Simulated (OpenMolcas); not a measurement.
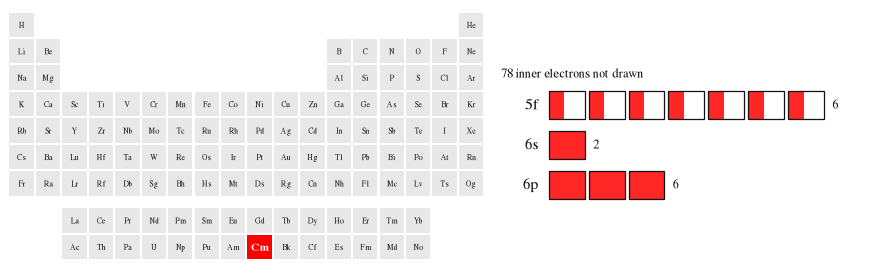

Left, the place of curium in the periodic table; right, the outer shells of the leading configuration of the lowest level: a box for each of the 2l + 1 orbitals, shaded by the share of the shell that is filled, with the electron count at the right.

Run report: Cm⁴⁺ complex, multiconfigurational calculation (part 1 of 2)

System: Cm⁴⁺ with 6 ligands (I; tetragonal octahedron, 2.98 Å), neutralised by 6 outer point charges of +0.33 e, whose field is part of the energies.
Method: state-averaged CASSCF, active space 6 electrons in the shell 5f, basis ANO-RCC-VDZP on the metal and ANO-RCC-VDZP on the ligands, DKH2 scalar Hamiltonian, spin-orbit coupling by RASSI with atomic mean-field integrals (OpenMolcas).

### The input
```
&GATEWAY
Coord
7

Cm 0.0 0.0 0.0
I 2.980000 0.000000 0.000000
I 0.000000 2.980000 0.000000
I -2.980000 0.000000 0.000000
I 0.000000 -2.980000 0.000000
I 0.000000 0.000000 3.039600
I 0.000000 0.000000 -3.039600
Basis=Cm.ANO-RCC-VDZP,I.ANO-RCC-VDZP
Group=XYZ
NoMove
AngMom=0.0 0.0 0.0
AMFI
RICD
XField
3 Angstrom 0
6.180000 0.000000 0.000000 0.333333
0.000000 6.180000 0.000000 0.333333
0.000000 0.000000 6.239600 0.333333
&SEWARD
&RASSCF
FileOrb=start.orb
Symmetry=1
Spin=7
nActEl=6 0 0
Inactive=102 103
Ras2=0 7
CIRoot=7 7 1
SDav=7
CIMx=300
Iter=150 100
PrWF=0.3
OrbListing=Nothing
MaxOrb=0
LevShft=1.0
>>> COPY $Project.JobIph JOB001
&RASSCF
FileOrb=start.orb
Symmetry=1
Spin=5
nActEl=6 0 0
Inactive=102 103
Ras2=0 7
CIRoot=140 140 1
SDav=140
CIMx=300
Iter=150 100
PrWF=0.3
OrbListing=Nothing
MaxOrb=0
CIOnly
LevShft=1.0
>>> COPY $Project.JobIph JOB002
&RASSCF
FileOrb=start.orb
Symmetry=1
Spin=3
nActEl=6 0 0
Inactive=102 103
Ras2=0 7
CIRoot=162 162 1
SDav=588
CIMx=300
Iter=150 100
PrWF=0.3
OrbListing=Nothing
MaxOrb=0
CIOnly
LevShft=1.0
>>> COPY $Project.JobIph JOB003
&RASSCF
FileOrb=start.orb
Symmetry=1
Spin=1
nActEl=6 0 0
Inactive=102 103
Ras2=0 7
CIRoot=162 162 1
SDav=490
CIMx=300
Iter=150 100
PrWF=0.3
OrbListing=Nothing
MaxOrb=0
CIOnly
LevShft=1.0
>>> COPY $Project.JobIph JOB004
&RASSI
NrOfJobIphs=3 7 89 73
1 2 3 4 5 6 7
1 2 3 4 5 6 7 8 9 10 11 12 13 14 15 16 17 18 19 20 21 22 23 24 25 26 27
28 29 30 31 32 33 34 35 36 37 38 39 40 41 42 43 44 45 46 47 48 49 50 51
52 53 54 55 56 57 58 59 60 61 62 63 64 65 66 67 68 69 70 71 72 73 74 75
76 77 78 79 80 81 82 83 84 85 86 87 88 89
1 2 3 4 5 6 7 8 9 10 11 12 13 14 15 16 17 18 19 20 21 22 23 24 25 26 27
28 29 30 31 32 33 34 35 36 37 38 39 40 41 42 43 44 45 46 47 48 49 50 51
52 53 54 55 56 57 58 59 60 61 62 63 64 65 66 67 68 69 70 71 72 73
IphNames
JOB001
JOB002
JOB003
EJob
SpinOrbit
DIPRint=1.0
SOCoupling=1000.0
Subsets=2
Property=9
'ANGMOM' 1 'ANGMOM' 2 'ANGMOM' 3 'MLTPL  1' 1 'MLTPL  1' 2 'MLTPL  1' 3
'AMFI' 1 'AMFI' 2 'AMFI' 3
SOProperty=3
'ANGMOM' 1 'ANGMOM' 2 'ANGMOM' 3
```

The file start.orb holds starting orbitals from an earlier step. A driver script formed the levels outside the program, from RASSI's spin-orbit matrix and the active-space energies, averaged over the components of each term or state.

Run as:
```bash
OMP_NUM_THREADS=1 MOLCAS_MEM=2457 MOLCAS_PROJECT=a pymolcas a.inp > a.log  # once for each step of the input, in one work folder
```

### Output (extracts)
```
--- SEWARD ---
Basis set label: CM.ANO-RCC...8S7P5D3F1G.

      Electronic valence basis set:
      ------------------
      Associated Effective Charge  96.000000 au
      Associated Actual Charge     96.000000 au
      Nuclear Model: Point charge

      Shell  nPrim  nBasis  Cartesian Spherical Contaminant
         s      26       8        X
         p      23       7        X
         d      17       5                 X
         f      13       3                 X
         g       5       1                 X
                  Relativistic Douglas-Kroll-Hess integrals:
                    - DKH order of Hamiltonian: 2
                    - DKH order of Properties : 0
                  Atomic mean-field integrals
--- RASSCF ---
Wave function specifications:
      -----------------------------

      Number of closed shell electrons         410
      Number of electrons in active shells       6
      Max number of holes in RAS1 space          0
      Max nr of electrons in RAS3 space          0
      Number of inactive orbitals              205
      Number of active orbitals                  7
      Number of secondary orbitals             130
      Spin quantum number                      3.0
      State symmetry                             1
Orbital specifications:
      -----------------------

      Symmetry species                           1   2
                                                ag  au
      Frozen orbitals                            0   0
      Inactive orbitals                        102 103
      Active orbitals                            0   7
      RAS1 orbitals                              0   0
      RAS2 orbitals                              0   7
      RAS3 orbitals                              0   0
      Secondary orbitals                        69  61
      Deleted orbitals                           0   0
      Number of basis functions                171 171
      Number of CSFs                             7
      Number of root(s) required                 7
      Iter CI   SX   CI       RASSCF       Energy    max ROT     max BLB   max BLB  Level Ln srch  Step   QN
          iter iter root      energy       change     param      element    value   shift minimum  type update
 Nr of preliminary CI iterations:   1
      Total energies have been shifted. Add               -73000.00 au
        1   1    9    0  -856.21671172    0.00E+00   6.18E-02   21 117 1  3.17E-01*  1.62   0.00    SX    NO
        2   1    9    0  -856.73288690   -5.16E-01* -6.30E-02   92 114 1  2.21E-01*  1.28   0.00    SX    NO
        3   1    9    0  -856.93331854   -2.00E-01* -4.93E-02   92 114 1  1.64E-01*  1.15   0.00    SX    NO
        4   1    9    0  -857.02295609   -8.96E-02* -3.42E-02   92 114 1  1.09E-01*  1.06   0.00    SX    NO
        5   1    9    0  -857.06041853   -3.75E-02* -3.69E-02   92 114 1  6.87E-02*  1.01   2.34    LS   YES
        6   1    9    0  -857.07903450   -1.86E-02*  1.50E-02   22 120 2 -2.02E-02*  0.95   1.24    QN   YES
        7   1    9    0  -857.08396747   -4.93E-03*  9.12E-03   31 118 2 -1.46E-02*  0.94   1.64    LS   YES
        8   1    8    0  -857.08485817   -8.91E-04*  4.27E-03   31 118 2 -1.18E-02*  0.94   1.06    QN   YES
        9   1    8    0  -857.08598381   -1.13E-03*  2.25E-03   30 117 1 -6.00E-03*  0.94   1.54    LS   YES
       10   1    8    0  -857.08614010   -1.56E-04*  1.52E-03   20 122 1  6.50E-03*  0.95   1.02    QN   YES
        ...
       20   1    5    0  -857.08637594   -7.26E-08* -5.03E-05   61 116 1  4.72E-05   0.95   2.08    LS   YES
       21   1    5    0  -857.08637595   -1.26E-08*  1.28E-05   17 121 2 -9.95E-05   0.95   0.68    QN   YES
       22   1    5    0  -857.08637598   -2.84E-08* -1.84E-05   18 122 2 -3.00E-05   0.95   1.31    QN   YES
       23   1    4    0  -857.08637599   -4.80E-09   2.76E-05   65 113 1 -9.48E-06   0.95   2.50    LS   YES
      Convergence after 23 iterations
       24   1    4    0  -857.08637598    5.66E-09   2.76E-05   17 121 2  5.66E-05   0.95   2.50    LS   YES
      Natural orbitals and occupation numbers for root  1
      sym 2:   1.000000   1.000000   1.000000   1.000000  -0.000000   1.000000   1.000000
      Natural orbitals and occupation numbers for root  2
      sym 2:   1.000000   1.000000   0.000000   1.000000   1.000000   1.000000   1.000000
      Natural orbitals and occupation numbers for root  3
      sym 2:  -0.000000   1.000000   1.000000   1.000000   1.000000   1.000000   1.000000
::    RASSCF root number  1 Total energy: -73857.09066994
::    RASSCF root number  2 Total energy: -73857.09066994
::    RASSCF root number  3 Total energy: -73857.08976753
::    RASSCF root number  4 Total energy: -73857.08389352
::    RASSCF root number  5 Total energy: -73857.08373092
::    RASSCF root number  6 Total energy: -73857.08373091
::    RASSCF root number  7 Total energy: -73857.08216913
--- RASSCF ---
Wave function specifications:
      -----------------------------

      Number of closed shell electrons         410
      Number of electrons in active shells       6
      Max number of holes in RAS1 space          0
      Max nr of electrons in RAS3 space          0
      Number of inactive orbitals              205
      Number of active orbitals                  7
      Number of secondary orbitals             130
      Spin quantum number                      2.0
      State symmetry                             1
Orbital specifications:
      -----------------------

      Symmetry species                           1   2
                                                ag  au
      Frozen orbitals                            0   0
      Inactive orbitals                        102 103
      Active orbitals                            0   7
      RAS1 orbitals                              0   0
      RAS2 orbitals                              0   7
      RAS3 orbitals                              0   0
      Secondary orbitals                        69  61
      Deleted orbitals                           0   0
      Number of basis functions                171 171
      Number of CSFs                           140
      Number of root(s) required               140
      Iter CI   SX   CI       RASSCF       Energy    max ROT     max BLB   max BLB  Level Ln srch  Step   QN
          iter iter root      energy       change     param      element    value   shift minimum  type update
 Nr of preliminary CI iterations:   1
        1   1    0    0-73856.91621983    0.00E+00   0.00E+00  105 112 2 -1.29E-02*  0.00   0.00    SX    NO
      Natural orbitals and occupation numbers for root  1
      sym 2:   0.717060   0.867121   0.979780   0.848231   0.717060   0.890969   0.979780
      Natural orbitals and occupation numbers for root  2
      sym 2:   0.728245   0.864259   0.843716   0.889605   0.708554   0.982046   0.983575
      Natural orbitals and occupation numbers for root  3
      sym 2:   0.728245   0.864259   0.708554   0.983575   0.843716   0.982046   0.889605
::    RASSCF root number  1 Total energy: -73857.00035673
::    RASSCF root number  2 Total energy: -73857.00020566
::    RASSCF root number  3 Total energy: -73857.00020566
::    RASSCF root number  4 Total energy: -73856.99801174
::    RASSCF root number  5 Total energy: -73856.99797461
::    RASSCF root number  6 Total energy: -73856.99212557
::    RASSCF root number  7 Total energy: -73856.99205482
::    RASSCF root number  8 Total energy: -73856.99205482
::    RASSCF root number  9 Total energy: -73856.99170828
::    RASSCF root number 10 Total energy: -73856.99170031
::    RASSCF root number 11 Total energy: -73856.99087172
::    RASSCF root number 12 Total energy: -73856.99087172
::    RASSCF root number 13 Total energy: -73856.99069410
::    RASSCF root number 14 Total energy: -73856.98880407
::    RASSCF root number 15 Total energy: -73856.98877766
::    RASSCF root number 16 Total energy: -73856.98877766
::    RASSCF root number 17 Total energy: -73856.98566484
::    RASSCF root number 18 Total energy: -73856.98563775
::    RASSCF root number 19 Total energy: -73856.98546967
::    RASSCF root number 20 Total energy: -73856.98546967
::    RASSCF root number 21 Total energy: -73856.98543164
::    RASSCF root number 22 Total energy: -73856.98543157
::    RASSCF root number 23 Total energy: -73856.98315876
::    RASSCF root number 24 Total energy: -73856.98313072
::    RASSCF root number 25 Total energy: -73856.98304677
::    RASSCF root number 26 Total energy: -73856.98304677
::    RASSCF root number 27 Total energy: -73856.98299726
::    RASSCF root number 28 Total energy: -73856.98293746
::    RASSCF root number 29 Total energy: -73856.98006517
::    RASSCF root number 30 Total energy: -73856.98006517
--- RASSCF ---
Wave function specifications:
      -----------------------------

      Number of closed shell electrons         410
      Number of electrons in active shells       6
      Max number of holes in RAS1 space          0
      Max nr of electrons in RAS3 space          0
      Number of inactive orbitals              205
      Number of active orbitals                  7
      Number of secondary orbitals             130
      Spin quantum number                      1.0
      State symmetry                             1
Orbital specifications:
      -----------------------

      Symmetry species                           1   2
                                                ag  au
      Frozen orbitals                            0   0
      Inactive orbitals                        102 103
      Active orbitals                            0   7
      RAS1 orbitals                              0   0
      RAS2 orbitals                              0   7
      RAS3 orbitals                              0   0
      Secondary orbitals                        69  61
      Deleted orbitals                           0   0
      Number of basis functions                171 171
      Number of CSFs                           588
      Number of root(s) required               162
      Iter CI   SX   CI       RASSCF       Energy    max ROT     max BLB   max BLB  Level Ln srch  Step   QN
          iter iter root      energy       change     param      element    value   shift minimum  type update
 Nr of preliminary CI iterations:   1
        1   1    0    0-73856.90762134    0.00E+00   0.00E+00  105 112 2 -1.65E-02*  0.00   0.00    SX    NO
      Natural orbitals and occupation numbers for root  1
      sym 2:   0.566126   0.497893   0.649858   1.190284   0.504568   1.276649   1.314622
      Natural orbitals and occupation numbers for root  2
      sym 2:   0.504568   0.497893   0.649858   1.314622   0.566126   1.276649   1.190283
      Natural orbitals and occupation numbers for root  3
      sym 2:   0.546939   0.525250   0.593484   1.243180   0.593484   1.254482   1.243180
::    RASSCF root number  1 Total energy: -73856.92686902
::    RASSCF root number  2 Total energy: -73856.92686902
::    RASSCF root number  3 Total energy: -73856.92685759
::    RASSCF root number  4 Total energy: -73856.92622094
::    RASSCF root number  5 Total energy: -73856.92609344
::    RASSCF root number  6 Total energy: -73856.92601036
::    RASSCF root number  7 Total energy: -73856.92601036
::    RASSCF root number  8 Total energy: -73856.92600536
::    RASSCF root number  9 Total energy: -73856.92584760
::    RASSCF root number 10 Total energy: -73856.92584760
::    RASSCF root number 11 Total energy: -73856.92582114
::    RASSCF root number 12 Total energy: -73856.92575422
::    RASSCF root number 13 Total energy: -73856.92561769
::    RASSCF root number 14 Total energy: -73856.92556600
::    RASSCF root number 15 Total energy: -73856.92556600
::    RASSCF root number 16 Total energy: -73856.92530925
::    RASSCF root number 17 Total energy: -73856.92525014
::    RASSCF root number 18 Total energy: -73856.92525014
::    RASSCF root number 19 Total energy: -73856.92502023
::    RASSCF root number 20 Total energy: -73856.92491187
::    RASSCF root number 21 Total energy: -73856.92491187
::    RASSCF root number 22 Total energy: -73856.92404392
::    RASSCF root number 23 Total energy: -73856.92371616
::    RASSCF root number 24 Total energy: -73856.92349010
::    RASSCF root number 25 Total energy: -73856.92349010
::    RASSCF root number 26 Total energy: -73856.92329408
::    RASSCF root number 27 Total energy: -73856.92211932
::    RASSCF root number 28 Total energy: -73856.92158517
::    RASSCF root number 29 Total energy: -73856.92153236
::    RASSCF root number 30 Total energy: -73856.92153236
--- RASSCF ---
Wave function specifications:
      -----------------------------

      Number of closed shell electrons         410
      Number of electrons in active shells       6
      Max number of holes in RAS1 space          0
      Max nr of electrons in RAS3 space          0
      Number of inactive orbitals              205
      Number of active orbitals                  7
      Number of secondary orbitals             130
      Spin quantum number                      0.0
      State symmetry                             1
Orbital specifications:
      -----------------------

      Symmetry species                           1   2
                                                ag  au
      Frozen orbitals                            0   0
      Inactive orbitals                        102 103
      Active orbitals                            0   7
      RAS1 orbitals                              0   0
      RAS2 orbitals                              0   7
      RAS3 orbitals                              0   0
      Secondary orbitals                        69  61
      Deleted orbitals                           0   0
      Number of basis functions                171 171
      Number of CSFs                           490
      Number of root(s) required               162
      Iter CI   SX   CI       RASSCF       Energy    max ROT     max BLB   max BLB  Level Ln srch  Step   QN
          iter iter root      energy       change     param      element    value   shift minimum  type update
 Nr of preliminary CI iterations:   1
        1   1    0    0-73856.86695292    0.00E+00   0.00E+00  105 112 2 -1.93E-02*  0.00   0.00    SX    NO
      Natural orbitals and occupation numbers for root  1
      sym 2:   0.364132   0.534283   0.562934   1.400235   0.364132   1.374049   1.400235
      Natural orbitals and occupation numbers for root  2
      sym 2:   0.743574   0.717820   0.725783   1.248907   0.032420   1.264474   1.267022
      Natural orbitals and occupation numbers for root  3
      sym 2:   0.743574   0.717820   0.032420   1.267022   0.725783   1.264474   1.248907
::    RASSCF root number  1 Total energy: -73856.89648687
::    RASSCF root number  2 Total energy: -73856.89613632
::    RASSCF root number  3 Total energy: -73856.89613632
::    RASSCF root number  4 Total energy: -73856.89583378
::    RASSCF root number  5 Total energy: -73856.89546798
::    RASSCF root number  6 Total energy: -73856.89522204
::    RASSCF root number  7 Total energy: -73856.89367733
::    RASSCF root number  8 Total energy: -73856.89342033
::    RASSCF root number  9 Total energy: -73856.89340897
::    RASSCF root number 10 Total energy: -73856.89340897
::    RASSCF root number 11 Total energy: -73856.89310482
::    RASSCF root number 12 Total energy: -73856.89307038
::    RASSCF root number 13 Total energy: -73856.89307038
::    RASSCF root number 14 Total energy: -73856.89291525
::    RASSCF root number 15 Total energy: -73856.89115892
::    RASSCF root number 16 Total energy: -73856.89104922
::    RASSCF root number 17 Total energy: -73856.89104922
::    RASSCF root number 18 Total energy: -73856.89082640
::    RASSCF root number 19 Total energy: -73856.89054508
::    RASSCF root number 20 Total energy: -73856.89054508
::    RASSCF root number 21 Total energy: -73856.89051907
::    RASSCF root number 22 Total energy: -73856.89028872
::    RASSCF root number 23 Total energy: -73856.89010207
::    RASSCF root number 24 Total energy: -73856.89010207
::    RASSCF root number 25 Total energy: -73856.89009039
::    RASSCF root number 26 Total energy: -73856.89004865
::    RASSCF root number 27 Total energy: -73856.88910233
::    RASSCF root number 28 Total energy: -73856.88890787
::    RASSCF root number 29 Total energy: -73856.88890787
::    RASSCF root number 30 Total energy: -73856.88864239
```

(Continued in part 2.) Outcome of the run: converged.

Cost: the OpenMolcas run behind this (7 atoms in its input) needed 8.1 min of wall time on one thread of Intel Xeon 6975P-C (Granite Rapids). The host was shared with other jobs, which can slow a run.
